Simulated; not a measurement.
**Molecular dynamics of C$_{2}$H$_{9}$AlS (part 4 of 4)**

The same run, continued: C$_{2}$H$_{9}$AlS; RKS PBE0-D4/def2-SVP.

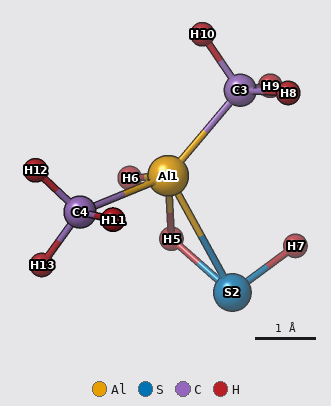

The geometry at step 70 of the log (ball-and-stick view, seen at a tilt; atoms are numbered from 1 in the order of the input).

**Trajectory as extended XYZ, continued**
```
13
Properties=species:S:1:pos:R:3:forces:R:3 step=61 time_fs=15.2 energy=-19635.91467 temperature=646.8
Al   -0.0993   -0.1403   -0.0982    0.3982  -1.9327  -1.1129
S     1.7663    1.1455   -0.9717   -0.7969   0.8585  -0.2713
C    -1.3661    0.9606    0.7789   -1.2162   2.0277   0.7248
C     0.6134   -1.9599    0.4377    0.3542   0.5151   0.6852
H     0.6543    0.4350   -1.8009   -0.1933   0.0137   0.1007
H    -0.5576   -0.2143   -1.8801    0.6980   0.3000   0.7662
H     1.0161    2.3324   -1.0291    0.6802  -1.0181   0.0691
H    -1.0731    1.4161    1.8376   -0.6449  -0.7092  -2.2152
H    -1.6319    1.8014   -0.0297    0.3786  -1.4054   1.9504
H    -2.3028    0.3262    0.9111    0.7684   0.7534  -0.0381
H     0.9830   -1.7823    1.4958    0.5221  -0.1398  -0.9733
H    -0.0730   -2.7804    0.6596   -0.8904   0.0114  -0.3262
H     1.3593   -2.4592   -0.2388   -0.0580   0.7253   0.6407
13
Properties=species:S:1:pos:R:3:forces:R:3 step=62 time_fs=15.5 energy=-19635.86333 temperature=574.7
Al   -0.0985   -0.1415   -0.0963    0.4272  -1.9389  -1.1200
S     1.7651    1.1447   -0.9710   -0.8314   1.0000  -0.2427
C    -1.3664    0.9593    0.7782   -1.2946   2.0690   0.6409
C     0.6132   -1.9614    0.4405    0.5983   0.4982   0.8218
H     0.6568    0.4350   -1.8007   -0.2189  -0.0131   0.0857
H    -0.5446   -0.2137   -1.8834    0.6645   0.2894   0.7727
H     1.0056    2.3339   -1.0257    0.7613  -1.1237   0.0709
H    -1.0768    1.4192    1.8350   -0.6337  -0.7218  -2.1946
H    -1.6281    1.8038   -0.0365    0.3757  -1.4859   2.0184
H    -2.3060    0.3235    0.9086    0.8272   0.8076  -0.0479
H     0.9808   -1.7837    1.5129    0.4498  -0.1832  -1.2911
H    -0.0688   -2.7830    0.6633   -0.9445  -0.0317  -0.3202
H     1.3613   -2.4655   -0.2436   -0.1810   0.8341   0.8061
13
Properties=species:S:1:pos:R:3:forces:R:3 step=63 time_fs=15.8 energy=-19635.81697 temperature=569.1
Al   -0.0977   -0.1428   -0.0945    0.4588  -1.9340  -1.1132
S     1.7638    1.1440   -0.9703   -0.8522   1.1229  -0.2140
C    -1.3667    0.9582    0.7778   -1.3635   2.0702   0.5723
C     0.6131   -1.9626    0.4433    0.8110   0.5189   0.9593
H     0.6579    0.4356   -1.8007   -0.2431  -0.0430   0.0742
H    -0.5305   -0.2130   -1.8854    0.6258   0.2789   0.7700
H     0.9968    2.3353   -1.0221    0.8285  -1.2095   0.0721
H    -1.0808    1.4228    1.8320   -0.6203  -0.7348  -2.1678
H    -1.6244    1.8038   -0.0419    0.3640  -1.5287   2.0560
H    -2.3087    0.3204    0.9064    0.8850   0.8606  -0.0545
H     0.9785   -1.7850    1.5301    0.3888  -0.2200  -1.5873
H    -0.0656   -2.7835    0.6673   -1.0089  -0.0971  -0.3125
H     1.3623   -2.4702   -0.2482   -0.2739   0.9155   0.9455
13
Properties=species:S:1:pos:R:3:forces:R:3 step=65 time_fs=16.2 energy=-19635.75494 temperature=537.5
Al   -0.0960   -0.1458   -0.0909    0.5340  -1.8913  -1.0652
S     1.7614    1.1427   -0.9688   -0.8523   1.2906  -0.1481
C    -1.3685    0.9555    0.7774   -1.4634   1.9882   0.4077
C     0.6136   -1.9646    0.4483    1.1557   0.5834   1.1722
H     0.6549    0.4356   -1.8002   -0.2975  -0.1090   0.0535
H    -0.5001   -0.2102   -1.8883    0.5457   0.2579   0.7472
H     0.9828    2.3350   -1.0140    0.9138  -1.3041   0.0690
H    -1.0914    1.4277    1.8230   -0.5627  -0.7235  -2.0404
H    -1.6169    1.7995   -0.0494    0.3154  -1.5548   2.0774
H    -2.3132    0.3135    0.9047    0.9654   0.9442  -0.0766
H     0.9762   -1.7889    1.5611    0.2910  -0.2666  -2.0742
H    -0.0631   -2.7802    0.6750   -1.1094  -0.2363  -0.3048
H     1.3650   -2.4745   -0.2577   -0.4358   1.0214   1.1824
13
Properties=species:S:1:pos:R:3:forces:R:3 step=66 time_fs=16.5 energy=-19635.73099 temperature=534.8
Al   -0.0953   -0.1473   -0.0889    0.5735  -1.8718  -1.0354
S     1.7601    1.1420   -0.9680   -0.8311   1.3587  -0.1020
C    -1.3699    0.9538    0.7771   -1.4850   1.9631   0.3370
C     0.6141   -1.9657    0.4510    1.2867   0.6081   1.2598
H     0.6542    0.4323   -1.7983   -0.3331  -0.1269   0.0329
H    -0.4850   -0.2082   -1.8889    0.5063   0.2400   0.7337
H     0.9773    2.3349   -1.0085    0.9430  -1.3433   0.0597
H    -1.0973    1.4296    1.8185   -0.5312  -0.7154  -1.9761
H    -1.6144    1.7967   -0.0519    0.2940  -1.5550   2.0730
H    -2.3149    0.3116    0.9040    0.9714   0.9556  -0.0836
H     0.9768   -1.7909    1.5751    0.2457  -0.2833  -2.2731
H    -0.0627   -2.7788    0.6793   -1.1350  -0.2857  -0.3044
H     1.3668   -2.4754   -0.2614   -0.5053   1.0559   1.2784
13
Properties=species:S:1:pos:R:3:forces:R:3 step=68 time_fs=17.0 energy=-19635.71130 temperature=470.9
Al   -0.0938   -0.1503   -0.0843    0.6644  -1.8196  -0.9962
S     1.7575    1.1413   -0.9664   -0.7707   1.4988  -0.0022
C    -1.3720    0.9507    0.7767   -1.5327   1.9095   0.1700
C     0.6148   -1.9674    0.4567    1.3883   0.6001   1.4228
H     0.6533    0.4270   -1.7961   -0.4097  -0.1702  -0.0031
H    -0.4511   -0.2039   -1.8920    0.4140   0.2007   0.7060
H     0.9690    2.3369   -0.9980    0.9936  -1.4216   0.0420
H    -1.1075    1.4348    1.8076   -0.4708  -0.6997  -1.8106
H    -1.6101    1.7912   -0.0539    0.2589  -1.5415   2.0343
H    -2.3179    0.3086    0.9002    0.9754   0.9685  -0.0758
H     0.9793   -1.7935    1.5979    0.1566  -0.3155  -2.5575
H    -0.0645   -2.7797    0.6830   -1.0970  -0.2809  -0.3066
H     1.3697   -2.4730   -0.2634   -0.5704   1.0713   1.3768
13
Properties=species:S:1:pos:R:3:forces:R:3 step=69 time_fs=17.2 energy=-19635.72009 temperature=407.6
Al   -0.0928   -0.1519   -0.0820    0.6922  -1.7888  -0.9839
S     1.7562    1.1407   -0.9657   -0.7206   1.5523   0.0463
C    -1.3731    0.9493    0.7767   -1.5302   1.8723   0.0705
C     0.6150   -1.9683    0.4590    1.3913   0.5956   1.4780
H     0.6537    0.4259   -1.7962   -0.4437  -0.1934  -0.0143
H    -0.4349   -0.2017   -1.8928    0.3639   0.1795   0.6890
H     0.9668    2.3372   -0.9928    1.0028  -1.4395   0.0331
H    -1.1117    1.4359    1.8018   -0.4394  -0.6756  -1.7080
H    -1.6078    1.7884   -0.0541    0.2421  -1.5244   2.0071
H    -2.3194    0.3089    0.8983    0.9589   0.9556  -0.0684
H     0.9796   -1.7952    1.6051    0.1309  -0.3236  -2.6314
H    -0.0664   -2.7801    0.6833   -1.0715  -0.2698  -0.3092
H     1.3706   -2.4712   -0.2628   -0.5767   1.0599   1.3913
13
Properties=species:S:1:pos:R:3:forces:R:3 step=70 time_fs=17.5 energy=-19635.74781 temperature=424.7
Al   -0.0916   -0.1536   -0.0799    0.7089  -1.7502  -0.9657
S     1.7548    1.1401   -0.9651   -0.6609   1.5988   0.0937
C    -1.3744    0.9484    0.7765   -1.5290   1.7906  -0.0354
C     0.6157   -1.9692    0.4614    1.3690   0.5751   1.4791
H     0.6534    0.4249   -1.7963   -0.4767  -0.2167  -0.0249
H    -0.4193   -0.1989   -1.8929    0.3126   0.1558   0.6669
H     0.9657    2.3374   -0.9883    1.0045  -1.4492   0.0253
H    -1.1153    1.4362    1.7948   -0.4003  -0.6320  -1.5758
H    -1.6064    1.7850   -0.0530    0.2232  -1.4896   1.9615
H    -2.3207    0.3095    0.8981    0.9464   0.9438  -0.0681
H     0.9795   -1.7977    1.6083    0.1275  -0.3191  -2.6398
H    -0.0686   -2.7803    0.6840   -1.0351  -0.2510  -0.3208
H     1.3724   -2.4686   -0.2620   -0.5903   1.0438   1.4042
13
Properties=species:S:1:pos:R:3:forces:R:3 step=72 time_fs=18.0 energy=-19635.84505 temperature=445.9
Al   -0.0893   -0.1574   -0.0762    0.7396  -1.6513  -0.8957
S     1.7522    1.1389   -0.9642   -0.5400   1.6494   0.1773
C    -1.3769    0.9479    0.7767   -1.5288   1.4824  -0.3257
C     0.6174   -1.9717    0.4666    1.1437   0.4005   1.4738
H     0.6480    0.4242   -1.7976   -0.5270  -0.2754  -0.0321
H    -0.3882   -0.1931   -1.8908    0.2013   0.1095   0.6007
H     0.9633    2.3342   -0.9807    0.9899  -1.4222   0.0164
H    -1.1250    1.4338    1.7772   -0.2706  -0.4651  -1.1669
H    -1.6038    1.7769   -0.0463    0.1671  -1.3614   1.8055
H    -2.3218    0.3109    0.9009    0.9051   0.9107  -0.0828
H     0.9832   -1.8030    1.6096    0.1239  -0.3084  -2.5982
H    -0.0784   -2.7840    0.6882   -0.8101  -0.0534  -0.3823
H     1.3727   -2.4628   -0.2621   -0.5941   0.9846   1.4100
13
Properties=species:S:1:pos:R:3:forces:R:3 step=73 time_fs=18.2 energy=-19635.89837 temperature=481.2
Al   -0.0881   -0.1593   -0.0746    0.7574  -1.6046  -0.8538
S     1.7512    1.1384   -0.9638   -0.4895   1.6593   0.2146
C    -1.3780    0.9476    0.7767   -1.5261   1.2800  -0.5444
C     0.6184   -1.9728    0.4689    1.0065   0.2971   1.4528
H     0.6433    0.4237   -1.7987   -0.5455  -0.3089  -0.0300
H    -0.3733   -0.1920   -1.8894    0.1471   0.0931   0.5617
H     0.9614    2.3312   -0.9765    0.9797  -1.3948   0.0123
H    -1.1311    1.4296    1.7666   -0.1745  -0.3259  -0.8723
H    -1.6006    1.7724   -0.0428    0.1291  -1.2811   1.7158
H    -2.3219    0.3134    0.9026    0.8612   0.8734  -0.0976
H     0.9858   -1.8056    1.6082    0.1297  -0.3005  -2.5544
H    -0.0833   -2.7861    0.6909   -0.6927   0.0566  -0.4126
H     1.3707   -2.4609   -0.2633   -0.5825   0.9562   1.4080
13
Properties=species:S:1:pos:R:3:forces:R:3 step=74 time_fs=18.5 energy=-19635.96138 temperature=594.2
Al   -0.0866   -0.1614   -0.0729    0.7715  -1.5537  -0.8048
S     1.7502    1.1378   -0.9633   -0.4150   1.6402   0.2544
C    -1.3793    0.9474    0.7765   -1.4972   1.0538  -0.7840
C     0.6200   -1.9740    0.4711    0.8290   0.1852   1.4041
H     0.6380    0.4228   -1.7983   -0.5615  -0.3408  -0.0363
H    -0.3588   -0.1909   -1.8874    0.0903   0.0747   0.5218
H     0.9619    2.3271   -0.9729    0.9471  -1.3376   0.0090
H    -1.1378    1.4250    1.7554   -0.0647  -0.1641  -0.5400
H    -1.5968    1.7669   -0.0392    0.0843  -1.1817   1.6101
H    -2.3209    0.3166    0.9052    0.7874   0.8161  -0.1156
H     0.9888   -1.8084    1.6041    0.1496  -0.2887  -2.4668
H    -0.0899   -2.7872    0.6939   -0.5537   0.1787  -0.4496
H     1.3688   -2.4588   -0.2644   -0.5669   0.9180   1.3976
13
Properties=species:S:1:pos:R:3:forces:R:3 step=76 time_fs=19.0 energy=-19636.09269 temperature=669.2
Al   -0.0830   -0.1660   -0.0692    0.7732  -1.4283  -0.6998
S     1.7487    1.1362   -0.9624   -0.1880   1.5396   0.3493
C    -1.3817    0.9468    0.7769   -1.3796   0.5396  -1.3034
C     0.6229   -1.9764    0.4759    0.4478  -0.0550   1.1501
H     0.6271    0.4210   -1.7936   -0.5944  -0.3970  -0.0803
H    -0.3312   -0.1845   -1.8837   -0.0364   0.0187   0.4495
H     0.9687    2.3167   -0.9674    0.8264  -1.1550   0.0063
H    -1.1539    1.4187    1.7314    0.1987   0.2086   0.2478
H    -1.5901    1.7543   -0.0275   -0.0212  -0.9235   1.3111
H    -2.3165    0.3256    0.9141    0.5630   0.6437  -0.1546
H     0.9929   -1.8119    1.5880    0.2373  -0.2548  -2.1328
H    -0.1049   -2.7890    0.6996   -0.2605   0.4184  -0.5256
H     1.3673   -2.4539   -0.2654   -0.5664   0.8450   1.3825
13
Properties=species:S:1:pos:R:3:forces:R:3 step=77 time_fs=19.2 energy=-19636.15592 temperature=787.4
Al   -0.0811   -0.1684   -0.0674    0.7793  -1.3563  -0.6399
S     1.7480    1.1351   -0.9616   -0.0554   1.4498   0.3930
C    -1.3828    0.9463    0.7769   -1.2865   0.2915  -1.5155
C     0.6242   -1.9776    0.4785    0.2343  -0.1692   0.9265
H     0.6199    0.4189   -1.7919   -0.6095  -0.4171  -0.0977
H    -0.3197   -0.1796   -1.8822   -0.0970  -0.0145   0.4098
H     0.9745    2.3106   -0.9649    0.7416  -1.0333   0.0057
H    -1.1631    1.4183    1.7204    0.3259   0.3770   0.6275
H    -1.5865    1.7482   -0.0195   -0.0790  -0.7644   1.1142
H    -2.3141    0.3316    0.9169    0.4226   0.5352  -0.1623
H     0.9950   -1.8139    1.5757    0.3100  -0.2209  -1.8641
H    -0.1127   -2.7895    0.7025   -0.1163   0.5239  -0.5627
H     1.3673   -2.4496   -0.2654   -0.5699   0.7985   1.3654
13
Properties=species:S:1:pos:R:3:forces:R:3 step=79 time_fs=19.8 energy=-19636.25681 temperature=854.6
Al   -0.0777   -0.1736   -0.0635    0.8106  -1.2077  -0.5100
S     1.7463    1.1326   -0.9600    0.2874   1.1624   0.4961
C    -1.3853    0.9447    0.7768   -0.9576  -0.1227  -1.7694
C     0.6274   -1.9803    0.4840   -0.2259  -0.3664   0.2553
H     0.6031    0.4131   -1.7849   -0.6200  -0.4413  -0.1520
H    -0.2967   -0.1686   -1.8774   -0.2515  -0.1038   0.3204
H     0.9870    2.2928   -0.9582    0.5035  -0.6744   0.0023
H    -1.1800    1.4195    1.7027    0.5312   0.6373   1.2503
H    -1.5786    1.7366   -0.0009   -0.1992  -0.3932   0.6551
H    -2.3082    0.3454    0.9182    0.0460   0.2594  -0.1429
H     0.9982   -1.8177    1.5465    0.5267  -0.1324  -1.1300
H    -0.1304   -2.7862    0.7055    0.1401   0.6699  -0.6119
H     1.3678   -2.4422   -0.2655   -0.5912   0.7130   1.3368
13
Properties=species:S:1:pos:R:3:forces:R:3 step=80 time_fs=20.0 energy=-19636.28972 temperature=875.9
Al   -0.0762   -0.1765   -0.0615    0.8290  -1.1238  -0.4410
S     1.7457    1.1317   -0.9594    0.4782   0.9768   0.5481
C    -1.3866    0.9438    0.7767   -0.7416  -0.3191  -1.7728
C     0.6292   -1.9814    0.4868   -0.5089  -0.4398  -0.1431
H     0.5944    0.4094   -1.7801   -0.6118  -0.4398  -0.1857
H    -0.2865   -0.1624   -1.8749   -0.3385  -0.1598   0.2785
H     0.9935    2.2828   -0.9551    0.3612  -0.4571   0.0013
H    -1.1869    1.4204    1.6966    0.6088   0.7203   1.4753
H    -1.5745    1.7314    0.0104   -0.2689  -0.1714   0.3849
H    -2.3047    0.3514    0.9188   -0.1597   0.1196  -0.1287
H     0.9995   -1.8217    1.5310    0.6695  -0.0662  -0.6717
H    -0.1397   -2.7826    0.7056    0.2519   0.7152  -0.6294
H     1.3671   -2.4367   -0.2642   -0.5692   0.6451   1.2844
```

The run was set up as follows.

**The input**
```yaml
crystal:
  periodic: [false, false, false]
  atoms:
    - {symbol: Al, position_ang: [-0.106128, -0.150563, -0.172916]}
    - {symbol: S, position_ang: [1.771852, 1.196107, -1.024204]}
    - {symbol: C, position_ang: [-1.319357, 1.001851, 0.832666]}
    - {symbol: C, position_ang: [0.657878, -1.861063, 0.371653]}
    - {symbol: H, position_ang: [0.605922, 0.522584, -1.795674]}
    - {symbol: H, position_ang: [-0.424878, -0.124378, -1.843368]}
    - {symbol: H, position_ang: [1.083440, 2.348261, -0.964387]}
    - {symbol: H, position_ang: [-0.864631, 1.317579, 1.777071]}
    - {symbol: H, position_ang: [-1.591101, 1.903197, 0.276604]}
    - {symbol: H, position_ang: [-2.249028, 0.479699, 1.079433]}
    - {symbol: H, position_ang: [1.184789, -1.767664, 1.326566]}
    - {symbol: H, position_ang: [-0.119480, -2.620852, 0.500350]}
    - {symbol: H, position_ang: [1.370622, -2.244657, -0.363795]}
basis:
  gaussian: {orbitals: def2-SVP}
hamiltonian: {xc: pbe0, dispersion: d4}
md: {n_steps: 80, timestep: 0.25, temperature: 1000, ensemble: nvt_langevin, seed: 827, friction: 0.05, initial_velocities: maxwell_boltzmann}
```

Run as:
```bash
dft run in.yaml --threads 4 --pin off --events-out ev --progress --plain --max-ram 9574MiB
```

**Key numbers**

```csv
quantity,value
outcome,finished
mean temperature over the second half,645 K
trajectory,"80 steps, 20 fs"
ensemble,nvt_langevin
temperature in the input,1000 K
time step,0.25 fs
potential energy (last step),−19636.2898 eV
mean-field energy (last step),−19636.0722 eV
dispersion energy (last step),−0.2176 eV
SCF solution under orbital rotations (last step),stable
largest force (length of the vector) (last step),1.948 eV/Å
dipole moment (last step),1.28 D
hardware,"4 threads of Arm Neoverse V2, 23 GiB of memory available, shared host"
wall time,1.8 min (CPU time 6.6 min)
peak memory,0.6 GiB
```

So short a trajectory is not equilibrated. The logged temperature at the start can lie below the typed one, since it is counted over all degrees of freedom. The mean temperature stays far from the 1000 K of the thermostat over the second half: the run isn't equilibrated.
